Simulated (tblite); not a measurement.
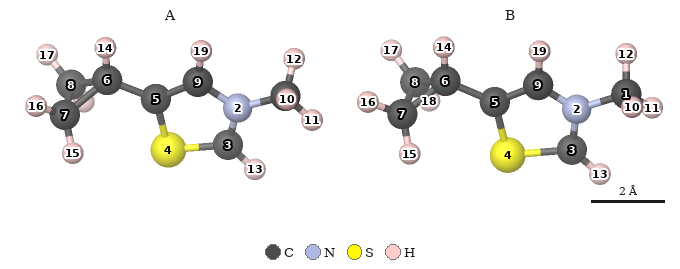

Two geometries of C$_{7}$H$_{10}$NS (charge +1), drawn at one scale. One is the start of a relaxation, the other its converged end. The picture is a ball-and-stick view, seen at a tilt.

These are results of GFN2-xTB geometry optimisation, gas phase (tblite 0.8.0), not measurements. 

**Which of the two is the end point?**

Structure A is the relaxed one. The atom that moves furthest after the best rigid fit is H11 (0.48 Å). By element the largest moves are H 0.48 Å, S 0.22 Å, C 0.19 Å, N 0.05 Å. Among the contacts that change: C3–S4 1.799 → 1.690 Å, N2–C9 1.289 → 1.361 Å, C1–N2 1.495 → 1.441 Å, C7–C8 1.535 → 1.483 Å. Bond angles that change, for instance: N2–C3–S4 104.6° → 113.2°, C8–C7–H16 111.1° → 118.9°, C5–C6–C8 111.9° → 119.6°. Among other motions, torsion angles change about C1–N2 by about 20°. The energy falls by 0.821 eV in 98 geometry steps. Cost: 0.55 s on 1 thread of Arm Neoverse V2, on a shared host.
